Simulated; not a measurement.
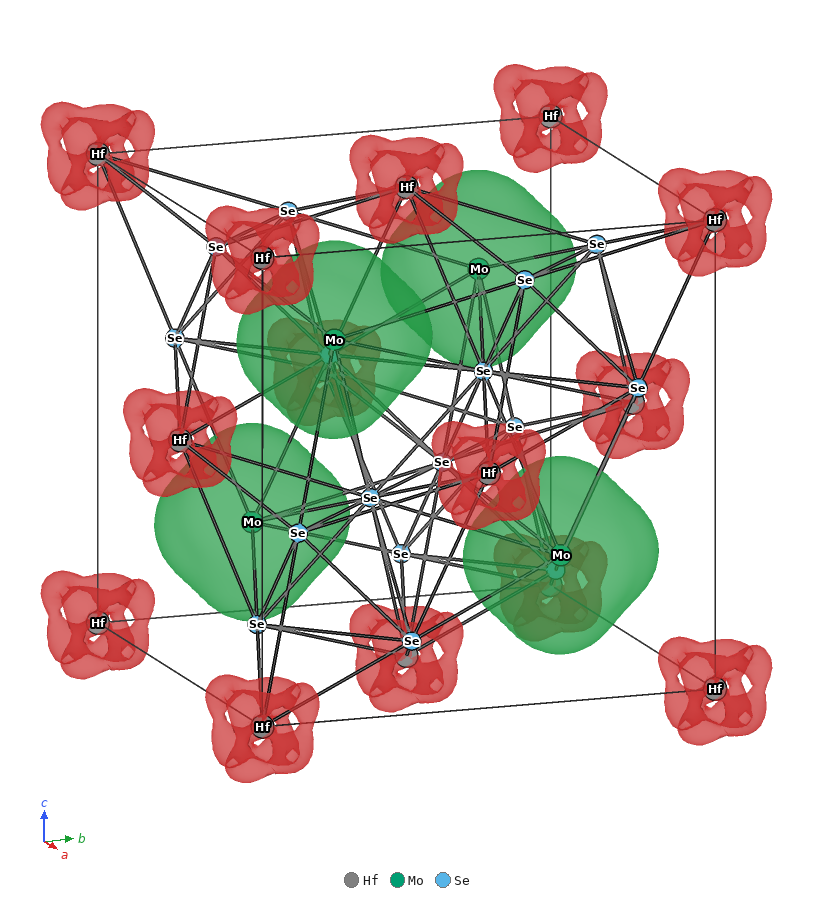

HfMoSe4. Isosurfaces of the magnetisation density (up minus down) at +0.02 (green) and −0.02 e/Å³ (red), seen slightly off an axis. Sticks mark near contacts.

Space group F-43m; a structure generated by program, which may or may not match a known phase; spin-polarised.

The calculation used DFT PBE, scalar-relativistic, plane waves, PAW.

In a PAW calculation such maps are meaningful between the atoms, not at the nuclei.

> Which atoms carry the moments, and with what signs?

The largest spin moments sit on Mo: +1.4 μB (×4) in one cell of 24 atoms, with smaller moments on other sites: Hf (up to −0.15 μB): parallel main moments in this solution. The cell of the calculation (6 atoms) carries 1.3 μB of net spin moment.

Cost: the PBE single point behind this (6 atoms in its input) took 6.4 min of wall time on one thread of Arm Neoverse V1, with a peak memory of 1.4 GiB. The host was shared, so the time is rough. The program was a development build.
